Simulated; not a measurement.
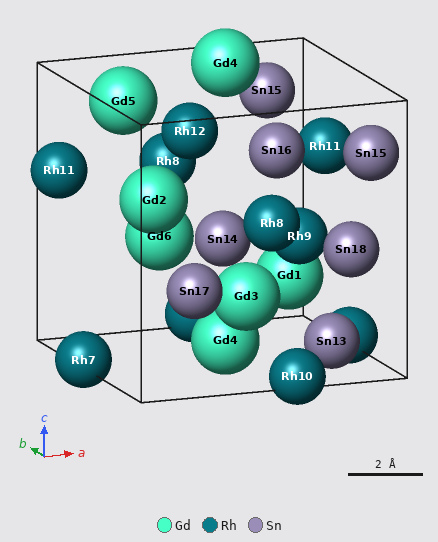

The structure as given in the input (spheres-only view of the cell of the calculation, seen slightly off an axis; atoms are numbered from 1 in the order of the input). An atom can appear more than once, as a periodic image.

# GdSnRh: geometry relaxation (part 1 of 4)

- system: GdSnRh (disordered cell, 18 atoms in the cell)
- method: DFT PBE, scalar-relativistic, plane waves, PAW, spin-polarised

The run did not end well. It belongs to a series of runs on one base structure; here: atoms packed at random, overlaps relaxed. Figures and captions count atoms from 1; the log counts them from 0 in places.

The input:
```yaml
crystal:
  lattice:
    - [7.8113955055, 0.0, 0.0]
    - [0.0, 7.8113955055, 0.0]
    - [0.0, 0.0, 7.8113955055]
  atoms:
    - { symbol: Gd, position: [0.9157574377, 0.920222535, 0.1709015804], spin: 7.67 }
    - { symbol: Gd, position: [0.131689629, 0.2172412209, 0.6704773322], spin: 7.67 }
    - { symbol: Gd, position: [0.5007021356, 0.2725615325, 0.2770728708], spin: 7.67 }
    - { symbol: Gd, position: [0.5702769099, 0.649236753, 0.0280621818], spin: 7.67 }
    - { symbol: Gd, position: [0.2836756639, 0.8984708597, 0.8607764748], spin: 7.67 }
    - { symbol: Gd, position: [0.2923853688, 0.5722703776, 0.4451219566], spin: 7.67 }
    - { symbol: Rh, position: [0.9844947758, 0.515123821, 0.0408648738] }
    - { symbol: Rh, position: [0.493799503, 0.0080719645, 0.6014298898] }
    - { symbol: Rh, position: [0.7702623236, 0.4493634017, 0.4315365827] }
    - { symbol: Rh, position: [0.5932706156, 0.0163914515, 0.0388407359] }
    - { symbol: Rh, position: [0.9693474451, 0.7110187611, 0.6798552326] }
    - { symbol: Rh, position: [0.3386447885, 0.3999083207, 0.8589307274] }
    - { symbol: Sn, position: [0.8178947129, 0.2593327212, 0.0926690756] }
    - { symbol: Sn, position: [0.6246912931, 0.8128031909, 0.3528068569] }
    - { symbol: Sn, position: [0.8626063914, 0.9961483247, 0.824568286] }
    - { symbol: Sn, position: [0.7146737646, 0.5243934849, 0.7275621766] }
    - { symbol: Sn, position: [0.2155661019, 0.0385758751, 0.374313935] }
    - { symbol: Sn, position: [0.8402120037, 0.1300672776, 0.449158609] }
basis:
  ecutwfc: 420
kpoints:
  mp_grid: { grid: [1, 1, 1] }
hamiltonian:
  xc: pbe
scf:
  occupations: { method: gaussian, width: 0.1 }
  lower_state_search: "off"
  convergence: { dr2_threshold: 0.0001 }
output:
  forces: true
  stress: false
  eigenvalues: true
  populations: true
magnetization:
  spin_polarized: true
relax:
  adjacent_minimum: "off"
  f_tol: 0.3
  max_steps: 10
```

Hardware: 8 threads of Arm Neoverse V2, 24 GiB of memory available, shared host.

Launch command:
```bash
dft run input.yaml --threads 8 --pin off --max-ram 14336MiB --backend cpu --events-out ev --progress --plain --runs-dir out
```

The program's output:
```
Warning: scf.convergence.dr2_threshold = 1e-4 eV is looser than this run's default, which is 1e-7 eV or tighter. The error in the forces grows as the threshold's square root, so leave the key out unless less accurate forces are enough
Gd: projections on atomic orbitals take those of the free atom [Kr 4d10] 4f7 5s2 5p6 5d1 6s2, of charge +0.00 (hamiltonian.pseudopotentials.projection_atoms); the dataset's partial waves leave at most 2.5e-4 of an orbital's norm unspanned inside its sphere
Engine: dft, aarch64-unknown-linux-gnu
Pseudopotentials: kind: paw
Pseudopotential: Gd, paw, valence charge 18, recommended cutoff 420 eV (normal), Gd.paw
Pseudopotential: Rh, paw, valence charge 17, recommended cutoff 420 eV (normal), Rh.paw
Pseudopotential: Sn, paw, valence charge 14, recommended cutoff 420 eV (normal), Sn.paw
Functional definition: PBE
  parameter kappa = 0.804
  parameter beta = 0.06672455060314922
  exchange = pbe_x(kappa = kappa, mu = beta*pi^2/3)
  correlation = pbe_c(beta = beta)
Crystal: 18 atoms, lattice volume = 476.635 Å³
Basis set: ecut = 420 eV, 9315 PW (Γ), exchange–correlation on 108×108×108 points (8 copies of the dense FFT grid, shifted against one another)
Bands: 205, of which v1, the nominal top of the filled ones, is band 147 counted from 1 (146 counted from 0)
Symmetry: 1 space group operations
Space group: P1 (ITA 1), of the structure as read, at distance tolerance 7.8e-5 Å
Magnetic group: BNS 1.1 (UNI 1), of the structure as read, at distance tolerance 7.8e-5 Å
k-points: 1
Non-local potential: Gd, projectors of the file, l = 0: 3, l = 1: 2, l = 2: 2, l = 3: 3
Non-local potential: Rh, projectors of the file, l = 0: 3, l = 1: 2, l = 2: 2, l = 3: 1
Non-local potential: Sn, projectors of the file, l = 0: 2, l = 1: 2, l = 2: 2, l = 3: 2
PAW form: soft (Blöchl's): semilocal exchange-correlation on the pseudo side does not see the compensation charge
PAW one-centre angular grid: Gd, 590 points (default); XC on 64 Gauss nodes
PAW one-centre angular grid: Rh, 590 points (default); XC on 64 Gauss nodes
PAW one-centre angular grid: Sn, 590 points (default); XC on 64 Gauss nodes
Initial density: superposition of atomic densities (chi_scale 0.1, normalization cell, long waves kept (reshape's long-wave potential 0.12 eV rms))
Starting moments: Σ|m| = 46.02 μB on 6 of 18 sites
Initial wavefunctions: pseudopotential atomic-orbital guess
Functional: x = pbe(κ = 0.804, μ = 0.2195149727645171), c = pbe(β = 0.06672455060314922)
SCF iter   1: F=—  HF=-130754.596951 eV  |F-HF|=—  |Δ(HF+E_count)|=         —  Δρ=5.70e-1 (↑2.41e-1 ↓5.70e-1)  dr2=5.34e3  dr2_m=1.79e2  M=10.626 μB ∫|m|=11.394 μB  β_m=0.02  ethr=3.10e-3  ⟨swp⟩=6.0  Hψ=1478  notcnv=0
Mixer restart at iter 1: flushing history
preconditioner: auto → Kerker (q_TF=auto, 2.517 Å⁻¹)  [metal: Δε(μ)=0.048 eV  Ē_g=13.573 eV  σ=0.100 eV  W_gap=0.26  n_scr=122 (ndim 8)  ℏωp=26.0 eV  f_vac=0.001  D(μ)=16.36/eV (n_scr^D=122)]
spin=Collinear: Kerker preconditioning applied to the charge; magnetization (m = ρ↑ − ρ↓) channel mixes plain (no charge-response kernel on spin).
SCF iter   2: F=—  HF=-130658.056415 eV  |F-HF|=—  |Δ(HF+E_count)|=    9.65e1  Δρ=5.21e-1 (↑2.27e-1 ↓5.21e-1)  dr2=4.65e3  dr2_m=1.49e2  M=10.828 μB ∫|m|=11.546 μB  β_m=0.03  ethr=3.10e-3  ⟨swp⟩=3.0  Hψ=732  notcnv=0  defer=65
Mixer restart at iter 2: flushing history
SCF iter   3: F=—  HF=-130591.490247 eV  |F-HF|=—  |Δ(HF+E_count)|=    6.66e1  Δρ=2.25e-1 (↑1.90e-1 ↓2.25e-1)  dr2=1.82e3  dr2_m=3.24e1  M=31.915 μB ∫|m|=33.810 μB  β_m=0.04  ethr=3.10e-3  ⟨swp⟩=3.0  Hψ=745  notcnv=0  defer=61
Mixer restart at iter 3: flushing history
SCF iter   4: F=—  HF=-130571.360054 eV  |F-HF|=—  |Δ(HF+E_count)|=    2.01e1  Δρ=1.72e-1 (↑1.53e-1 ↓1.72e-1)  dr2=5.59e2  dr2_m=7.25e1  M=43.013 μB ∫|m|=46.000 μB  β_m=0.03  ethr=3.10e-3  ⟨swp⟩=3.5  Hψ=570  notcnv=0  defer=63
Mixer restart at iter 4: flushing history
SCF iter   5: F=—  HF=-130564.643361 eV  |F-HF|=—  |Δ(HF+E_count)|=    6.72e0  Δρ=1.79e-1 (↑1.41e-1 ↓1.79e-1)  dr2=3.43e2  dr2_m=8.52e1  M=45.238 μB ∫|m|=48.167 μB  β_m=0.12  ethr=3.10e-3  ⟨swp⟩=4.5  Hψ=524  notcnv=0  defer=57
Mixer restart at iter 5: flushing history
SCF iter   6: F=—  HF=-130558.586009 eV  |F-HF|=—  |Δ(HF+E_count)|=    6.06e0  Δρ=1.64e-1 (↑1.24e-1 ↓1.64e-1)  dr2=2.44e2  dr2_m=7.13e1  M=45.140 μB ∫|m|=48.134 μB  β_m=0.17  ethr=3.10e-3  ⟨swp⟩=3.0  Hψ=498  notcnv=0  defer=52
Mixer restart at iter 6: flushing history
SCF iter   7: F=—  HF=-130551.872139 eV  |F-HF|=—  |Δ(HF+E_count)|=    6.71e0  Δρ=1.41e-1 (↑1.02e-1 ↓1.41e-1)  dr2=1.53e2  dr2_m=5.26e1  M=44.756 μB ∫|m|=47.655 μB  β_m=0.26  ethr=3.10e-3  ⟨swp⟩=2.5  Hψ=487  notcnv=0  defer=52
Mixer restart at iter 7: flushing history
SCF iter   8: F=—  HF=-130544.989003 eV  |F-HF|=—  |Δ(HF+E_count)|=    6.88e0  Δρ=1.10e-1 (↑7.37e-2 ↓1.10e-1)  dr2=7.92e1  dr2_m=3.14e1  M=44.213 μB ∫|m|=46.632 μB  β_m=0.41  ethr=3.10e-3  ⟨swp⟩=2.5  Hψ=559  notcnv=0  defer=56
Mixer restart at iter 8: flushing history
SCF iter   9: F=—  HF=-130538.890107 eV  |F-HF|=—  |Δ(HF+E_count)|=    6.10e0  Δρ=6.72e-2 (↑4.44e-2 ↓6.72e-2)  dr2=3.95e1  dr2_m=1.13e1  M=43.212 μB ∫|m|=45.252 μB  β_m=1.00  ethr=3.10e-3  ⟨swp⟩=2.5  Hψ=694  notcnv=0  defer=57
SCF iter  10: F=—  HF=-130536.658455 eV  |F-HF|=—  |Δ(HF+E_count)|=    2.23e0  Δρ=2.62e-2 (↑1.24e-2 ↓2.62e-2)  dr2=1.55e1  dr2_m=5.49e-1  M=42.576 μB ∫|m|=43.868 μB  β_m=0.30  ethr=3.10e-3  ⟨swp⟩=3.0  Hψ=771  notcnv=0  defer=53
Mixer restart at iter 10: flushing history
spin-set hold released at iteration 10 (site moments contracting): the magnetisation degrees of freedom join the quasi-Newton model from the next iteration; the mixer history was flushed
SCF iter  11: F=—  HF=-130545.526840 eV  |F-HF|=—  |Δ(HF+E_count)|=    8.87e0  Δρ=1.23e-1 (↑9.80e-3 ↓1.23e-1)  dr2=1.10e2  dr2_m=1.59e1  M=40.704 μB ∫|m|=41.868 μB  β_m=0.30  ethr=3.10e-3  ⟨swp⟩=2.5  Hψ=683  notcnv=0  defer=53  recentre
SCF iter  12: F=—  HF=-130549.239359 eV  |F-HF|=—  |Δ(HF+E_count)|=    3.71e0  Δρ=6.93e-2 (↑6.93e-2 ↓3.48e-2)  dr2=6.37e1  dr2_m=1.89e0  M=41.558 μB ∫|m|=42.963 μB  β_m=0.18  ethr=3.10e-3  ⟨swp⟩=5.0  Hψ=814  notcnv=0  defer=57
SCF iter  13: F=—  HF=-130550.576222 eV  |F-HF|=—  |Δ(HF+E_count)|=    1.34e0  Δρ=1.34e-1 (↑2.01e-2 ↓1.34e-1)  dr2=1.30e2  dr2_m=2.04e1  M=40.549 μB ∫|m|=41.603 μB  β_m=0.24  ethr=3.10e-3  ⟨swp⟩=4.0  Hψ=1001  notcnv=0  defer=57
SCF iter  14: F=—  HF=-130555.090769 eV  |F-HF|=—  |Δ(HF+E_count)|=    4.51e0  Δρ=6.13e-2 (↑6.13e-2 ↓5.09e-2)  dr2=4.53e1  dr2_m=5.59e0  M=42.021 μB ∫|m|=43.307 μB  β_m=0.19  ethr=3.10e-3  ⟨swp⟩=4.0  Hψ=935  notcnv=0  defer=57
SCF iter  15: F=—  HF=-130553.271051 eV  |F-HF|=—  |Δ(HF+E_count)|=    1.82e0  Δρ=4.74e-2 (↑1.88e-2 ↓4.74e-2)  dr2=6.69e0  dr2_m=4.51e0  M=43.386 μB ∫|m|=44.706 μB  β_m=0.18  ethr=3.10e-3  ⟨swp⟩=3.5  Hψ=746  notcnv=0  defer=57
SCF iter  16: F=—  HF=-130553.376880 eV  |F-HF|=—  |Δ(HF+E_count)|=   1.06e-1  Δρ=4.66e-2 (↑1.83e-2 ↓4.66e-2)  dr2=6.34e0  dr2_m=4.37e0  M=43.435 μB ∫|m|=44.716 μB  β_m=0.59  ethr=2.27e-3  ⟨swp⟩=4.0  Hψ=380  notcnv=0  defer=57
SCF iter  17: F=—  HF=-130553.307509 eV  |F-HF|=—  |Δ(HF+E_count)|=   6.94e-2  Δρ=3.38e-2 (↑1.04e-2 ↓3.38e-2)  dr2=5.48e0  dr2_m=1.86e0  M=43.600 μB ∫|m|=44.928 μB  β_m=0.64  ethr=2.16e-3  ⟨swp⟩=3.0  Hψ=606  notcnv=0  defer=57
SCF iter  18: F=—  HF=-130553.156521 eV  |F-HF|=—  |Δ(HF+E_count)|=   1.51e-1  Δρ=2.25e-2 (↑5.71e-3 ↓2.25e-2)  dr2=3.38e0  dr2_m=6.29e-1  M=43.515 μB ∫|m|=44.808 μB  β_m=0.15  ethr=1.87e-3  ⟨swp⟩=3.0  Hψ=495  notcnv=0  defer=57
SCF iter  19: F=—  HF=-130552.903040 eV  |F-HF|=—  |Δ(HF+E_count)|=   2.53e-1  Δρ=1.72e-2 (↑5.65e-3 ↓1.72e-2)  dr2=2.24e0  dr2_m=3.54e-1  M=43.558 μB ∫|m|=44.836 μB  β_m=0.53  ethr=1.15e-3  ⟨swp⟩=4.5  Hψ=675  notcnv=0  defer=53
SCF iter  20: F=—  HF=-130553.173349 eV  |F-HF|=—  |Δ(HF+E_count)|=   2.70e-1  Δρ=1.37e-1 (↑1.56e-2 ↓1.37e-1)  dr2=1.14e2  dr2_m=2.24e1  M=40.790 μB ∫|m|=42.028 μB  β_m=0.72  ethr=7.62e-4  ⟨swp⟩=4.5  Hψ=1046  notcnv=0  defer=57  recentre
SCF iter  21: F=—  HF=-130553.118268 eV  |F-HF|=—  |Δ(HF+E_count)|=   5.51e-2  Δρ=1.34e-1 (↑1.57e-2 ↓1.34e-1)  dr2=1.23e2  dr2_m=2.00e1  M=40.301 μB ∫|m|=41.571 μB  β_m=0.42  ethr=7.62e-4  ⟨swp⟩=3.5  Hψ=844  notcnv=0  defer=57
SCF iter  22: F=—  HF=-130552.917198 eV  |F-HF|=—  |Δ(HF+E_count)|=   2.01e-1  Δρ=1.78e-2 (↑4.55e-3 ↓1.78e-2)  dr2=2.31e0  dr2_m=3.70e-1  M=43.640 μB ∫|m|=44.927 μB  β_m=0.36  ethr=7.62e-4  ⟨swp⟩=4.5  Hψ=991  notcnv=0  defer=58
SCF iter  23: F=—  HF=-130552.855147 eV  |F-HF|=—  |Δ(HF+E_count)|=   6.21e-2  Δρ=1.79e-2 (↑2.24e-3 ↓1.79e-2)  dr2=1.99e0  dr2_m=3.83e-1  M=43.598 μB ∫|m|=44.904 μB  β_m=0.54  ethr=7.62e-4  ⟨swp⟩=4.5  Hψ=471  notcnv=0  defer=57
SCF iter  24: F=—  HF=-130552.686546 eV  |F-HF|=—  |Δ(HF+E_count)|=   1.69e-1  Δρ=1.39e-2 (↑1.58e-3 ↓1.39e-2)  dr2=1.31e0  dr2_m=2.18e-1  M=43.602 μB ∫|m|=44.876 μB  β_m=0.76  ethr=6.75e-4  ⟨swp⟩=3.0  Hψ=497  notcnv=0  defer=53
SCF iter  25: F=—  HF=-130552.639513 eV  |F-HF|=—  |Δ(HF+E_count)|=   4.70e-2  Δρ=1.26e-2 (↑1.06e-3 ↓1.26e-2)  dr2=1.08e0  dr2_m=1.70e-1  M=43.623 μB ∫|m|=44.893 μB  β_m=0.63  ethr=4.47e-4  ⟨swp⟩=2.0  Hψ=469  notcnv=0  defer=53
SCF iter  26: F=—  HF=-130552.556538 eV  |F-HF|=—  |Δ(HF+E_count)|=   8.30e-2  Δρ=1.08e-2 (↑5.83e-4 ↓1.08e-2)  dr2=7.98e-1  dr2_m=1.24e-1  M=43.592 μB ∫|m|=44.846 μB  β_m=0.47  ethr=3.68e-4  ⟨swp⟩=2.5  Hψ=451  notcnv=0  defer=53
SCF iter  27: F=—  HF=-130552.536138 eV  |F-HF|=—  |Δ(HF+E_count)|=   2.04e-2  Δρ=1.09e-2 (↑3.78e-4 ↓1.09e-2)  dr2=7.94e-1  dr2_m=1.25e-1  M=43.586 μB ∫|m|=44.826 μB  β_m=0.10  ethr=2.71e-4  ⟨swp⟩=1.5  Hψ=451  notcnv=0  defer=53
SCF iter  28: F=—  HF=-130552.599157 eV  |F-HF|=—  |Δ(HF+E_count)|=   6.30e-2  Δρ=1.23e-2 (↑1.19e-3 ↓1.23e-2)  dr2=1.16e0  dr2_m=1.43e-1  M=43.570 μB ∫|m|=44.823 μB  β_m=0.23  ethr=2.70e-4  ⟨swp⟩=2.5  Hψ=419  notcnv=0  defer=53
SCF iter  29: F=—  HF=-130552.582081 eV  |F-HF|=—  |Δ(HF+E_count)|=   1.71e-2  Δρ=1.15e-2 (↑6.48e-4 ↓1.15e-2)  dr2=9.10e-1  dr2_m=1.43e-1  M=43.603 μB ∫|m|=44.857 μB  β_m=0.03  ethr=2.70e-4  ⟨swp⟩=1.5  Hψ=459  notcnv=0  defer=53
SCF iter  30: F=—  HF=-130552.537525 eV  |F-HF|=—  |Δ(HF+E_count)|=   4.46e-2  Δρ=9.88e-3 (↑8.14e-4 ↓9.88e-3)  dr2=6.06e-1  dr2_m=1.15e-1  M=43.629 μB ∫|m|=44.882 μB  β_m=0.16  ethr=2.70e-4  ⟨swp⟩=1.5  Hψ=401  notcnv=0  defer=53
SCF iter  31: F=—  HF=-130552.472862 eV  |F-HF|=—  |Δ(HF+E_count)|=   6.47e-2  Δρ=4.32e-3 (↑1.57e-3 ↓4.32e-3)  dr2=1.44e-1  dr2_m=1.90e-2  M=43.544 μB ∫|m|=44.759 μB  β_m=0.43  ethr=2.06e-4  ⟨swp⟩=2.0  Hψ=709  notcnv=0  defer=56
SCF iter  32: F=—  HF=-130552.481163 eV  |F-HF|=—  |Δ(HF+E_count)|=   8.30e-3  Δρ=6.47e-3 (↑1.58e-3 ↓6.47e-3)  dr2=2.63e-1  dr2_m=5.60e-2  M=43.696 μB ∫|m|=44.950 μB  β_m=0.63  ethr=4.89e-5  ⟨swp⟩=2.0  Hψ=658  notcnv=0  defer=56
SCF iter  33: F=—  HF=-130552.466682 eV  |F-HF|=—  |Δ(HF+E_count)|=   1.45e-2  Δρ=3.43e-3 (↑7.86e-4 ↓3.43e-3)  dr2=8.00e-2  dr2_m=1.36e-2  M=43.629 μB ∫|m|=44.876 μB  β_m=0.61  ethr=4.89e-5  ⟨swp⟩=2.0  Hψ=516  notcnv=0  defer=56
SCF iter  34: F=—  HF=-130552.501276 eV  |F-HF|=—  |Δ(HF+E_count)|=   3.46e-2  Δρ=2.24e-2 (↑1.61e-3 ↓2.24e-2)  dr2=3.38e0  dr2_m=5.47e-1  M=43.242 μB ∫|m|=44.397 μB  β_m=0.61  ethr=2.72e-5  ⟨swp⟩=2.0  Hψ=697  notcnv=0  defer=56
SCF iter  35: F=—  HF=-130552.472603 eV  |F-HF|=—  |Δ(HF+E_count)|=   2.87e-2  Δρ=4.50e-3 (↑6.40e-4 ↓4.50e-3)  dr2=1.34e-1  dr2_m=2.24e-2  M=43.677 μB ∫|m|=44.937 μB  β_m=0.50  ethr=2.72e-5  ⟨swp⟩=2.0  Hψ=647  notcnv=0  defer=56
SCF iter  36: F=—  HF=-130552.474099 eV  |F-HF|=—  |Δ(HF+E_count)|=   1.50e-3  Δρ=4.70e-3 (↑3.86e-4 ↓4.70e-3)  dr2=1.44e-1  dr2_m=2.42e-2  M=43.671 μB ∫|m|=44.920 μB  β_m=0.43  ethr=2.72e-5  ⟨swp⟩=1.5  Hψ=397  notcnv=0  defer=56
SCF iter  37: F=—  HF=-130552.469240 eV  |F-HF|=—  |Δ(HF+E_count)|=   4.86e-3  Δρ=3.87e-3 (↑3.64e-4 ↓3.87e-3)  dr2=9.99e-2  dr2_m=1.61e-2  M=43.668 μB ∫|m|=44.911 μB  β_m=0.71  ethr=2.72e-5  ⟨swp⟩=1.0  Hψ=354  notcnv=0  defer=56
SCF iter  38: F=—  HF=-130552.465945 eV  |F-HF|=—  |Δ(HF+E_count)|=   3.30e-3  Δρ=3.15e-3 (↑2.61e-4 ↓3.15e-3)  dr2=6.48e-2  dr2_m=1.07e-2  M=43.663 μB ∫|m|=44.898 μB  β_m=0.37  ethr=2.72e-5  ⟨swp⟩=1.0  Hψ=354  notcnv=0  defer=56
SCF iter  39: F=—  HF=-130552.461483 eV  |F-HF|=—  |Δ(HF+E_count)|=   4.46e-3  Δρ=1.43e-3 (↑1.59e-4 ↓1.43e-3)  dr2=1.29e-2  dr2_m=2.24e-3  M=43.646 μB ∫|m|=44.866 μB  β_m=0.63  ethr=2.20e-5  ⟨swp⟩=2.0  Hψ=366  notcnv=0  defer=56
SCF iter  40: F=—  HF=-130552.461023 eV  |F-HF|=—  |Δ(HF+E_count)|=   4.60e-4  Δρ=1.22e-3 (↑1.86e-4 ↓1.22e-3)  dr2=1.15e-2  dr2_m=1.52e-3  M=43.627 μB ∫|m|=44.820 μB  β_m=0.54  ethr=4.38e-6  ⟨swp⟩=2.0  Hψ=599  notcnv=0  defer=56
SCF iter  41: F=—  HF=-130552.462272 eV  |F-HF|=—  |Δ(HF+E_count)|=   1.25e-3  Δρ=2.66e-3 (↑2.98e-4 ↓2.66e-3)  dr2=4.86e-2  dr2_m=7.55e-3  M=43.598 μB ∫|m|=44.781 μB  β_m=0.44  ethr=3.92e-6  ⟨swp⟩=1.5  Hψ=356  notcnv=0  defer=56  recentre
SCF iter  42: F=—  HF=-130552.460795 eV  |F-HF|=—  |Δ(HF+E_count)|=   1.48e-3  Δρ=8.89e-4 (↑1.04e-4 ↓8.89e-4)  dr2=5.76e-3  dr2_m=8.16e-4  M=43.624 μB ∫|m|=44.815 μB  β_m=0.37  ethr=3.92e-6  ⟨swp⟩=1.5  Hψ=390  notcnv=0  defer=56
SCF iter  43: F=—  HF=-130552.460589 eV  |F-HF|=—  |Δ(HF+E_count)|=   2.06e-4  Δρ=4.31e-4 (↑7.99e-5 ↓4.31e-4)  dr2=1.33e-3  dr2_m=2.09e-4  M=43.641 μB ∫|m|=44.843 μB  β_m=0.32  ethr=1.96e-6  ⟨swp⟩=2.0  Hψ=436  notcnv=0  defer=56
SCF iter  44: F=—  HF=-130552.460533 eV  |F-HF|=—  |Δ(HF+E_count)|=   5.60e-5  Δρ=1.41e-4 (↑4.39e-5 ↓1.41e-4)  dr2=1.52e-4  dr2_m=2.56e-5  M=43.638 μB ∫|m|=44.836 μB  β_m=0.61  ethr=4.51e-7  ⟨swp⟩=1.5  Hψ=356  notcnv=0  defer=56
SCF iter  45: F=—  HF=-130552.460549 eV  |F-HF|=—  |Δ(HF+E_count)|=   1.65e-5  Δρ=2.13e-4 (↑2.72e-5 ↓2.13e-4)  dr2=2.86e-4  dr2_m=5.15e-5  M=43.635 μB ∫|m|=44.825 μB  β_m=0.57  ethr=5.18e-8  ⟨swp⟩=2.0  Hψ=604  notcnv=0  defer=56
SCF iter  46: F=—  HF=-130552.460541 eV  |F-HF|=—  |Δ(HF+E_count)|=   8.00e-6  Δρ=1.55e-4 (↑1.93e-5 ↓1.55e-4)  dr2=1.48e-4  dr2_m=2.74e-5  M=43.637 μB ∫|m|=44.826 μB  β_m=0.54  ethr=5.18e-8  ⟨swp⟩=1.5  Hψ=368  notcnv=0  defer=56
SCF iter  47: F=-130552.460456 eV  HF=-130552.460537 eV  |F-HF|=8.17e-5  |Δ(HF+E_count)|=   4.10e-6  Δρ=1.08e-4 (↑6.54e-6 ↓1.08e-4)  dr2=7.65e-5  dr2_m=1.29e-5  M=43.638 μB ∫|m|=44.826 μB  ethr=3.40e-8  ⟨swp⟩=12.5  Hψ=2105  notcnv=0
SCF 1 converged in 47 iterations: F = -130552.460456 eV  dr2 = 7.65e-5
  greatest PAW one-centre occupation: 1.000 electrons in one spin orbital (limit 2), on the Rh atom at site 9 (counted from 0), in its partial waves of l = 0
relax step   1: F+E_penalty+E_count = -130552.46045563 eV  Δ(F+E_penalty+E_count) = +0.000e0 eV  max|allowed force component| = 3.171e0 eV/Å  Δτ_max = 0.0000 Å  (47 SCF iters, accepted)
Initial density: handed on by an earlier stage of this run
Starting moments: Σ|m| = 46.02 μB on 6 of 18 sites; this step starts from the density that it was given
Initial wavefunctions: those handed on with the density
iter 1 solved again at ethr=1.32e-3 eV; its pass at ethr=3.10e-3 eV (dr2=3.87e0 eV) is discarded
```

Cost: the PBE relaxation behind this (18 atoms in its input) lasted 44 s of wall time on 8 threads of Arm Neoverse V2. The machine was shared, and the program was a development build.
